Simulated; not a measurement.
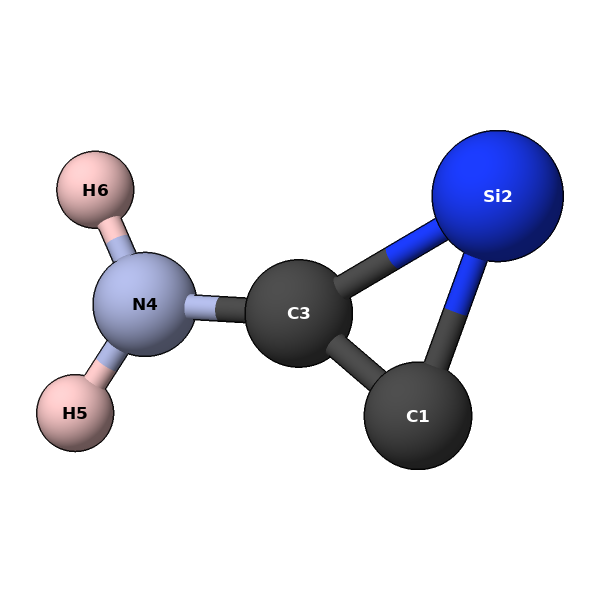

Atoms carry their numbers in the input. The species is neutral and a spin doublet. The computed structure is the end point of a PBE0-D4/def2-TZVP optimisation. No frequency run is at hand to confirm it as a minimum.

Which atoms are bonded, and how long are the bonds?

```json
{"bond": "C1–Si2", "length (Å)": "1.798"}
{"bond": "C1–C3", "length (Å)": "1.328"}
{"bond": "Si2–C3", "length (Å)": "1.897"}
{"bond": "C3–N4", "length (Å)": "1.330"}
{"bond": "N4–H5", "length (Å)": "1.007"}
{"bond": "N4–H6", "length (Å)": "1.003"}
```

Time and hardware: the PBE0-D4/def2-TZVP run behind this (6 atoms in its input) took 27 s (wall time) on 2 threads of Arm Neoverse V1. The host was shared with other jobs. The program was a development build.
